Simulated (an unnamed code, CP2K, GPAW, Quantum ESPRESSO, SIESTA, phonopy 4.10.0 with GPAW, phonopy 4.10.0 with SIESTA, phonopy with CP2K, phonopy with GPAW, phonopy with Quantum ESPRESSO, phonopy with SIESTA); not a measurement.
# Na3TeI (Pm-3m): modes at Γ in several programs, part 2 of 3

Aim: the zone-centre modes of Na3TeI (Pm-3m) from the forces on displaced atoms, in more than one program.

Quantum ESPRESSO 7.5; DFT PBEsol, plane waves, GBRV ultrasoft pseudopotentials (first level; the others are named where they enter).

So far, highest optical zone-centre mode (no LO-TO term) (cm⁻¹): step 5 (from forces to phonons, Quantum ESPRESSO PBEsol (own cell)) 259.

The structure was built from a prototype and need not be the compound's stable phase.

## 7. Force constants by phonopy, GPAW LDA

Level of this step: DFT LDA, scalar-relativistic, plane waves, GPAW PAW setups (phonopy 4.10.0 with GPAW).

File phonons.py:

```python
import numpy as np
import phonopy

ph = phonopy.load('phonopy_disp.yaml', produce_fc=False, is_nac=False)
f = np.load('forces.npy')
ph.forces = f - f.mean(axis=1, keepdims=True)
ph.produce_force_constants()
ph.symmetrize_force_constants()
ph.run_qpoints([[0, 0, 0]])
print('THz', np.round(ph.qpoints.frequencies[0], 3))
ph.set_irreps([0, 0, 0], degeneracy_tolerance=0.05)
ph.show_irreps()
```

Run with:

```
$ python phonons.py
```

The program printed:

```text
THz [-1.898 -1.898 -1.898 -1.63  -1.63  -1.63  -0.    -0.     0.     1.577
  1.577  1.577  7.466  7.466  7.466]

-------------------------------
  Irreducible representations
-------------------------------
q-point: [0. 0. 0.]
Point group: m-3m
Point group at q-point: m-3m

Original rotation matrices:

     1         2         3         4         5         6
 --------  --------  --------  --------  --------  --------
  1  0  0  -1  0  0   0 -1  0   0  1  0  -1  0  0   1  0  0
  0  1  0   0 -1  0   1  0  0  -1  0  0   0 -1  0   0  1  0
  0  0  1   0  0 -1   0  0  1   0  0 -1   0  0  1   0  0 -1

     7         8         9        10        11        12
 --------  --------  --------  --------  --------  --------
  0  1  0   0 -1  0   1  0  0  -1  0  0   0 -1  0   0  1  0
 -1  0  0   1  0  0   0 -1  0   0  1  0  -1  0  0   1  0  0
  0  0  1   0  0 -1   0  0 -1   0  0  1   0  0 -1   0  0  1

    13        14        15        16        17        18
 --------  --------  --------  --------  --------  --------
 -1  0  0   1  0  0   0  1  0   0 -1  0   0  0  1   0  0 -1
  0  1  0   0 -1  0   1  0  0  -1  0  0   1  0  0  -1  0  0
  0  0 -1   0  0  1   0  0 -1   0  0  1   0  1  0   0 -1  0

    19        20        21        22        23        24
 --------  --------  --------  --------  --------  --------
  0  0  1   0  0 -1   0  0  1   0  0 -1   0  0  1   0  0 -1
  0 -1  0   0  1  0  -1  0  0   1  0  0   0  1  0   0 -1  0
  1  0  0  -1  0  0   0 -1  0   0  1  0  -1  0  0   1  0  0

    25        26        27        28        29        30
 --------  --------  --------  --------  --------  --------
  0  0 -1   0  0  1   0  0 -1   0  0  1   0  0 -1   0  0  1
  1  0  0  -1  0  0   0 -1  0   0  1  0  -1  0  0   1  0  0
  0 -1  0   0  1  0  -1  0  0   1  0  0   0  1  0   0 -1  0

    31        32        33        34        35        36
 --------  --------  --------  --------  --------  --------
  0  0 -1   0  0  1   0  1  0   0 -1  0   1  0  0  -1  0  0
[...]
37        38        39        40        41        42
 --------  --------  --------  --------  --------  --------
[...]
43        44        45        46        47        48
 --------  --------  --------  --------  --------  --------
[...]
Transformation matrix:

 1.000  0.000  0.000
 0.000  1.000  0.000
 0.000  0.000  1.000

Rotation matrices after transformation matrix:

     E         i        C4        S4       C4^2       sgh
 --------  --------  --------  --------  --------  --------
[...]
C4        S4       C4^2       sgh       C2        sgd
 --------  --------  --------  --------  --------  --------
[...]
C4^2       sgh       C2        sgd       C3        S6
 --------  --------  --------  --------  --------  --------
[...]
C2        sgd       C3        S6        C4        S4
 --------  --------  --------  --------  --------  --------
[...]
C3        S6        C2        sgd       C3        S6
 --------  --------  --------  --------  --------  --------
[...]
C4        S4        C3        S6        C4        S4
 --------  --------  --------  --------  --------  --------
[...]
0  1  0   0 -1  0   0  0  1   0  0 -1   0  0  1   0  0 -1
  1  0  0  -1  0  0   1  0  0  -1  0  0   0 -1  0   0  1  0

    C3        S6        C2        sgd       C3        S6
 --------  --------  --------  --------  --------  --------
  0 -1  0   0  1  0  -1  0  0   1  0  0   0 -1  0   0  1  0
  0  0  1   0  0 -1   0  0  1   0  0 -1   0  0 -1   0  0  1
 -1  0  0   1  0  0   0  1  0   0 -1  0   1  0  0  -1  0  0

    C2        sgd       C3        S6        C4        S4
 --------  --------  --------  --------  --------  --------
 -1  0  0   1  0  0   0  1  0   0 -1  0   1  0  0  -1  0  0
  0  0 -1   0  0  1   0  0 -1   0  0  1   0  0 -1   0  0  1
  0 -1  0   0  1  0  -1  0  0   1  0  0   0  1  0   0 -1  0

Character table:

  1 (  -1.898): T1u
    ( 3,   0.0) ( 3, 180.0) ( 1,   0.0) ( 1, 180.0) ( 1, 180.0) ( 1,   0.0)
    ( 1,   0.0) ( 1, 180.0) ( 1, 180.0) ( 1,   0.0) ( 1, 180.0) ( 1,   0.0)
    ( 1, 180.0) ( 1,   0.0) ( 1, 180.0) ( 1,   0.0) ( 0,   0.0) ( 0,   0.0)
    ( 1, 180.0) ( 1,   0.0) ( 0,   0.0) ( 0,   0.0) ( 1,   0.0) ( 1, 180.0)
    ( 0,   0.0) ( 0,   0.0) ( 1, 180.0) ( 1,   0.0) ( 0,   0.0) ( 0,   0.0)
    ( 1,   0.0) ( 1, 180.0) ( 0,   0.0) ( 0,   0.0) ( 1,   0.0) ( 1, 180.0)
    ( 0,   0.0) ( 0,   0.0) ( 1, 180.0) ( 1,   0.0) ( 0,   0.0) ( 0,   0.0)
    ( 1, 180.0) ( 1,   0.0) ( 0,   0.0) ( 0,   0.0) ( 1,   0.0) ( 1, 180.0)

  4 (  -1.630): T2u
    ( 3,   0.0) ( 3, 180.0) ( 1, 180.0) ( 1,   0.0) ( 1, 180.0) ( 1,   0.0)
    ( 1, 180.0) ( 1,   0.0) ( 1, 180.0) ( 1,   0.0) ( 1,   0.0) ( 1, 180.0)
    ( 1, 180.0) ( 1,   0.0) ( 1,   0.0) ( 1, 180.0) ( 0,   0.0) ( 0,   0.0)
    ( 1,   0.0) ( 1, 180.0) ( 0,   0.0) ( 0,   0.0) ( 1, 180.0) ( 1,   0.0)
    ( 0,   0.0) ( 0,   0.0) ( 1,   0.0) ( 1, 180.0) ( 0,   0.0) ( 0,   0.0)
    ( 1, 180.0) ( 1,   0.0) ( 0,   0.0) ( 0,   0.0) ( 1, 180.0) ( 1,   0.0)
    ( 0,   0.0) ( 0,   0.0) ( 1,   0.0) ( 1, 180.0) ( 0,   0.0) ( 0,   0.0)
    ( 1,   0.0) ( 1, 180.0) ( 0,   0.0) ( 0,   0.0) ( 1, 180.0) ( 1,   0.0)

  7 (   0.000): T1u
[...]
10 (   1.577): T1u
[...]
13 (   7.466): T1u
    ( 3,   0.0) ( 3, 180.0) ( 1,   0.0) ( 1, 180.0) ( 1, 180.0) ( 1,   0.0)
    ( 1,   0.0) ( 1, 180.0) ( 1, 180.0) ( 1,   0.0) ( 1, 180.0) ( 1,   0.0)
    ( 1, 180.0) ( 1,   0.0) ( 1, 180.0) ( 1,   0.0) ( 0,   0.0) ( 0,   0.0)
    ( 1, 180.0) ( 1,   0.0) ( 0,   0.0) ( 0,   0.0) ( 1,   0.0) ( 1, 180.0)
    ( 0,   0.0) ( 0,   0.0) ( 1, 180.0) ( 1,   0.0) ( 0,   0.0) ( 0,   0.0)
    ( 1,   0.0) ( 1, 180.0) ( 0,   0.0) ( 0,   0.0) ( 1,   0.0) ( 1, 180.0)
    ( 0,   0.0) ( 0,   0.0) ( 1, 180.0) ( 1,   0.0) ( 0,   0.0) ( 0,   0.0)
    ( 1, 180.0) ( 1,   0.0) ( 0,   0.0) ( 0,   0.0) ( 1,   0.0) ( 1, 180.0)
```

Worked out from the results:

| Item | Value |
| --- | --- |
| highest optical zone-centre mode (no LO-TO term) | 249.0 cm⁻¹ |
| lowest optical zone-centre mode | -63.3 cm⁻¹ |

No LO-TO term; unit eigenvectors of the mass-weighted matrix. The modes at Γ (shares of kinetic energy by element, %) (negative means imaginary):

```
mode  frequency (cm⁻¹)  symmetry  I %  Te %  Na %
   1             -63.3       T1u   31     0    69
   2             -63.3       T1u   31     0    69
   3             -63.3       T1u   31     0    69
   4             -54.4       T2u    0     0   100
   5             -54.4       T2u    0     0   100
   6             -54.4       T2u    0     0   100
   7               0.0       T1u   39    39    21
   8               0.0       T1u   39    39    21
   9               0.0       T1u   39    39    21
  10              52.6       T1u   30    47    23
  11              52.6       T1u   30    47    23
  12              52.6       T1u   30    47    23
  13             249.0       T1u    0    13    87
  14             249.0       T1u    0    13    87
  15             249.0       T1u    0    13    87
```

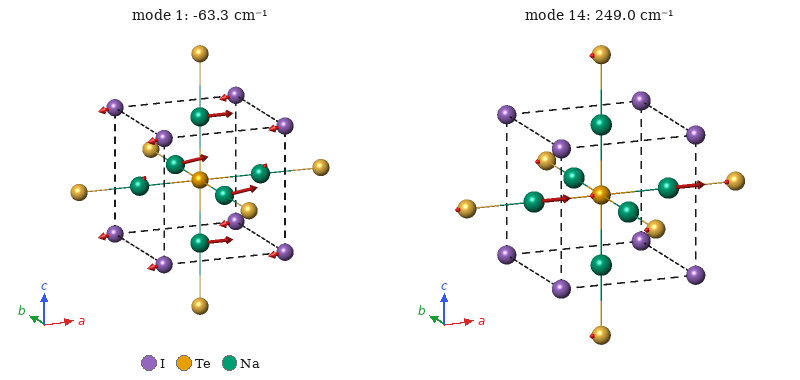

Displacement patterns of modes 1 and 14 at Γ; arrows are exaggerated. Some periodic images of atoms are drawn too.

The highest optical mode goes from 259 cm⁻¹ in the first level to 249 cm⁻¹ in the same cell, which was relaxed with PBEsol and not with LDA.

## 8. Side by side: Quantum ESPRESSO PBEsol GBRV ultrasoft 45 (own cell) and GPAW LDA 650

Both runs label their modes, so like is set beside like.

Worked out from the results:

```yaml
root_mean_square_difference: 5.47 cm⁻¹
largest_difference: 10.24 cm⁻¹
```

Optical modes, paired by symmetry label. Frequencies side by side, by row:

```
q (reciprocal lattice)  mode  Quantum ESPRESSO PBEsol GBRV ultrasoft 45 (own cell) (cm⁻¹)  GPAW LDA 650 (cm⁻¹)
                 0 0 0     1                                                       -62.24                -63.3
                 0 0 0     2                                                       -62.24                -63.3
                 0 0 0     3                                                       -62.24                -63.3
                 0 0 0     4                                                       -56.49               -54.37
                 0 0 0     5                                                       -56.49               -54.37
                 0 0 0     6                                                       -56.49               -54.37
                 0 0 0    10                                                        49.62                52.62
                 0 0 0    11                                                        49.62                52.62
                 0 0 0    12                                                        49.62                52.62
                 0 0 0    13                                                        259.3                  249
                 0 0 0    14                                                        259.3                  249
                 0 0 0    15                                                        259.3                  249
```

The largest difference on the solved modes is 10.2 cm⁻¹, 3.9 % of the first level's highest frequency, on a mode that goes from 259 to 249 cm⁻¹.

## 9. Forces on displaced atoms, SIESTA PBEsol DZP

Strictly confined atomic orbitals (DZP) keep the basis small; forces then carry an error of the basis and a ripple from the real-space grid.

This step: DFT PBEsol, numerical atomic orbitals (DZP), PseudoDojo norm-conserving pseudopotentials converted to PSML (SIESTA 5.4.2).

File forces.py:

```python
import os
import numpy as np
from ase.io import read, write
from ase.units import Rydberg
from ase.calculators.siesta import Siesta
from ase.calculators.siesta.parameters import Species
from glob import glob

def calculator(label):
    return Siesta(label='siesta', directory=label, command='mpirun -n 4 siesta < PREFIX.fdf > PREFIX.out', xc='PBEsol', basis_set='DZP',
                  energy_shift=0.002 * Rydberg, mesh_cutoff=800 * Rydberg, spin='non-polarized', pseudo_path=os.path.abspath('pseudo'), symlink_pseudos=True,
                  species=[Species(symbol=e, basis_set='DZP', pseudopotential=e + '.psml') for e in ['I', 'Te', 'Na']],
                  fdf_arguments={'kgrid.MonkhorstPack': ['4 0 0 0.0', '0 4 0 0.0', '0 0 4 0.0'], 'SCF.DM.Tolerance': 1e-6, 'MaxSCFIterations': 200, 'SCF.MustConverge': True,
                                 'ElectronicTemperature': '0.01 eV', 'SCF.Mixer.Weight': 0.2, 'SCF.Mixer.History': 8, 'Diag.ParallelOverK': True,
                                 'Grid.CellSampling': ['0.5 0.5 0.0', '0.5 0.0 0.5', '0.0 0.5 0.5']})

forces = []
for name in sorted(glob('POSCAR-*')):
    atoms = read(name, format='vasp')
    atoms.calc = calculator(name.replace('POSCAR', 'disp'))
    forces.append(atoms.get_forces())
    print(name, 'energy', round(atoms.get_potential_energy(), 6), 'eV  largest force', round(float(abs(forces[-1]).max()), 5), 'eV/A', flush=True)
np.save('forces.npy', np.array(forces))
```

File POSCAR:

```
I  Te Na
 1.0000000000000000
     5.7875566000000029    0.0000000000000000    0.0000000000000000
     0.0000000000000000    5.7875566000000029    0.0000000000000000
     0.0000000000000000    0.0000000000000000    5.7875566000000029
 I   Te  Na 
   1   1   3
Direct
  0.0000000000000000  0.0000000000000000  0.0000000000000000
  0.5000000000000000  0.5000000000000000  0.5000000000000000
  0.5000000000000000  0.5000000000000000  0.0000000000000000
  0.5000000000000000  0.0000000000000000  0.5000000000000000
  0.0000000000000000  0.5000000000000000  0.5000000000000000
```

File displace.py:

```python
import phonopy
from phonopy.interface.calculator import read_crystal_structure, write_supercells_with_displacements

cell, info = read_crystal_structure('POSCAR', interface_mode='vasp')
ph = phonopy.Phonopy(cell, supercell_matrix=[1, 1, 1], primitive_matrix='P')
ph.generate_displacements(distance=0.02)
write_supercells_with_displacements('vasp', ph.supercell, ph.supercells_with_displacements)
ph.save('phonopy_disp.yaml')
print(len(ph.supercells_with_displacements), 'displaced supercells of', len(ph.supercell), 'atoms')
```

Run with:

```
$ python displace.py
$ python forces.py
```

The program printed:

```text
POSCAR-001 energy -6929.508351 eV  largest force 0.00769 eV/A
POSCAR-002 energy -6929.507341 eV  largest force 0.09852 eV/A
POSCAR-003 energy -6929.507835 eV  largest force 0.07297 eV/A
```

Hardware: 4 MPI ranks of Arm Neoverse V1, shared host.

Worked out from the results:

- net force left over, by displaced cell: 9.00e-5, 5.00e-5, 1.00e-5 eV/Å

The largest force components lie between 0.0077 and 0.099 eV/Å.

## 10. From forces to phonons, SIESTA PBEsol DZP

phonons.py is that of step 7.

Run with:

```
$ python phonons.py
```

The program printed:

```text
THz [-1.964 -1.964 -1.964 -1.913 -1.913 -1.913 -0.    -0.    -0.     1.491
  1.491  1.491  7.952  7.952  7.952]

-------------------------------
  Irreducible representations
-------------------------------
q-point: [0. 0. 0.]
Point group: m-3m
Point group at q-point: m-3m

Original rotation matrices:

     1         2         3         4         5         6
 --------  --------  --------  --------  --------  --------
  1  0  0  -1  0  0   0 -1  0   0  1  0  -1  0  0   1  0  0
  0  1  0   0 -1  0   1  0  0  -1  0  0   0 -1  0   0  1  0
  0  0  1   0  0 -1   0  0  1   0  0 -1   0  0  1   0  0 -1

     7         8         9        10        11        12
 --------  --------  --------  --------  --------  --------
[...]
13        14        15        16        17        18
 --------  --------  --------  --------  --------  --------
[...]
37        38        39        40        41        42
[...]
43        44        45        46        47        48
[...]
Transformation matrix:

 1.000  0.000  0.000
 0.000  1.000  0.000
[...]
C2        sgd       C3        S6        C4        S4
[...]
C3        S6        C2        sgd       C3        S6
[...]
C4        S4        C3        S6        C4        S4
[...]
C3        S6        C2        sgd       C3        S6
 --------  --------  --------  --------  --------  --------
[...]
C2        sgd       C3        S6        C4        S4
 --------  --------  --------  --------  --------  --------
[...]
0  0 -1   0  0  1   0  0 -1   0  0  1   0  0 -1   0  0  1
  0 -1  0   0  1  0  -1  0  0   1  0  0   0  1  0   0 -1  0

Character table:

  1 (  -1.964): T2u
    ( 3,   0.0) ( 3, 180.0) ( 1, 180.0) ( 1,   0.0) ( 1, 180.0) ( 1,   0.0)
    ( 1, 180.0) ( 1,   0.0) ( 1, 180.0) ( 1,   0.0) ( 1,   0.0) ( 1, 180.0)
    ( 1, 180.0) ( 1,   0.0) ( 1,   0.0) ( 1, 180.0) ( 0,   0.0) ( 0,   0.0)
[...]
4 (  -1.913): T1u
[...]
7 (  -0.000): T1u
[...]
10 (   1.491): T1u
[...]
13 (   7.952): T1u
[...]
( 0,   0.0) ( 0,   0.0) ( 1, 180.0) ( 1,   0.0) ( 0,   0.0) ( 0,   0.0)
    ( 1, 180.0) ( 1,   0.0) ( 0,   0.0) ( 0,   0.0) ( 1,   0.0) ( 1, 180.0)
```

Worked out from the results:

| Property | Result |
| --- | --- |
| highest optical zone-centre mode (no LO-TO term) | 265.3 cm⁻¹ |
| lowest optical zone-centre mode | -65.51 cm⁻¹ |

No LO-TO term; unit eigenvectors of the mass-weighted matrix. Modes at Γ, with each element's share of the kinetic energy (negative means imaginary):

```
mode  frequency (cm⁻¹)  symmetry  I %  Te %  Na %
   1             -65.5       T2u    0     0   100
   2             -65.5       T2u    0     0   100
   3             -65.5       T2u    0     0   100
   4             -63.8       T1u   28     0    72
   5             -63.8       T1u   28     0    72
   6             -63.8       T1u   28     0    72
   7               0.0       T1u   39    39    21
   8               0.0       T1u   39    39    21
   9               0.0       T1u   39    39    21
  10              49.7       T1u   33    47    20
  11              49.7       T1u   33    47    20
  12              49.7       T1u   33    47    20
  13             265.3       T1u    0    13    87
  14             265.3       T1u    0    13    87
  15             265.3       T1u    0    13    87
```

The highest optical mode goes from 259 cm⁻¹ in the first level to 265 cm⁻¹ in the same cell.

## 11. The two compared: Quantum ESPRESSO PBEsol GBRV ultrasoft 45 (own cell) and SIESTA PBEsol DZP

Worked out from the results:

```
largest difference : 9.02 cm⁻¹
```

Optical modes, paired by symmetry label. Frequencies side by side, by row:

```csv
q (reciprocal lattice),mode,Quantum ESPRESSO PBEsol GBRV ultrasoft 45 (own cell) (cm⁻¹),SIESTA PBEsol DZP (cm⁻¹)
0 0 0,1,-62.24,-63.81
0 0 0,2,-62.24,-63.81
0 0 0,3,-62.24,-63.81
0 0 0,4,-56.49,-65.51
0 0 0,5,-56.49,-65.51
0 0 0,6,-56.49,-65.51
0 0 0,10,49.62,49.74
0 0 0,11,49.62,49.74
0 0 0,12,49.62,49.74
0 0 0,13,259.3,265.3
0 0 0,14,259.3,265.3
0 0 0,15,259.3,265.3
```

The largest difference on the solved modes is 9.0 cm⁻¹, 3.5 % of the first level's highest frequency, on a mode that goes from 56i to 66i cm⁻¹.

## 12. Displaced cells, CP2K GFN1-xTB

Extended tight binding keeps a minimal basis and fitted matrix elements, to save cost against DFT; its parameters were fitted to molecules.

This step: GFN1-xTB tight binding, periodic (CP2K 2026.2).

File forces.py:

```python
import os
import numpy as np
from ase.io import read, write
from ase.calculators.cp2k import CP2K
from glob import glob

INP = '''&FORCE_EVAL
 &DFT
  &QS
   METHOD xTB
   EPS_DEFAULT 1E-12
   &XTB
    GFN_TYPE 1
    DO_EWALD T
    CHECK_ATOMIC_CHARGES F
   &END
  &END
  &POISSON
   &EWALD
    EWALD_TYPE SPME
    ALPHA 1.0
    GMAX 75
   &END
  &END
  &KPOINTS
   SCHEME MONKHORST-PACK 4 4 4
   GAMMA_CENTERED T
  &END
  &SCF
   EPS_SCF 1E-6
   SCF_GUESS ATOMIC
   ADDED_MOS 10
   &DIAGONALIZATION
   &END
   &MIXING
    METHOD BROYDEN_MIXING
    ALPHA 0.2
    NBUFFER 10
   &END
   &SMEAR
    METHOD FERMI_DIRAC
    ELECTRONIC_TEMPERATURE 300
   &END
  &END
 &END
&END'''

def calculator(label):
    return CP2K(command='mpirun -n 4 cp2k.psmp -s', label=label, xc=None, basis_set=None, basis_set_file=None, potential_file=None,
                pseudo_potential=None, cutoff=None, max_scf=200, poisson_solver=None, stress_tensor=False, print_level='MEDIUM', inp=INP)

forces = []
for name in sorted(glob('POSCAR-*')):
    atoms = read(name, format='vasp')
    atoms.calc = calculator(name.replace('POSCAR', 'disp'))
    forces.append(atoms.get_forces())
    print(name, 'energy', round(atoms.get_potential_energy(), 6), 'eV  largest force', round(float(abs(forces[-1]).max()), 5), 'eV/A', flush=True)
    atoms.calc.close()
np.save('forces.npy', np.array(forces))
```

POSCAR is that of step 9.

displace.py, as its differences from that of step 9:

```diff
@@ -5,3 +5,3 @@
 ph = phonopy.Phonopy(cell, supercell_matrix=[1, 1, 1], primitive_matrix='P')
-ph.generate_displacements(distance=0.02)
+ph.generate_displacements(distance=0.03)
 write_supercells_with_displacements('vasp', ph.supercell, ph.supercells_with_displacements)
```

Run with:

```
$ python displace.py
$ python forces.py
```

The program printed:

```text
POSCAR-001 energy -241.240689 eV  largest force 0.01445 eV/A
POSCAR-002 energy -241.237904 eV  largest force 0.18503 eV/A
POSCAR-003 energy -241.239445 eV  largest force 0.11741 eV/A
```

Worked out from the results:

| Item | Value |
| --- | --- |
| net force left over, by displaced cell | 0, 0, 0 eV/Å |

The largest force components lie between 0.014 and 0.19 eV/Å.

(Continued in part 3 of 3.)

[Host names and launcher messages were left out of these logs when they were recorded.]

[Logs are printed without paths, hosts, clocks, repeated set-up lines and the standing remarks that a program may print on its own settings, such as how far it seeks lower states.]

[Hosts, paths, dates, database ids (printed as entryN), source tags and the programs' standing remarks are cut or masked in the printed files.]
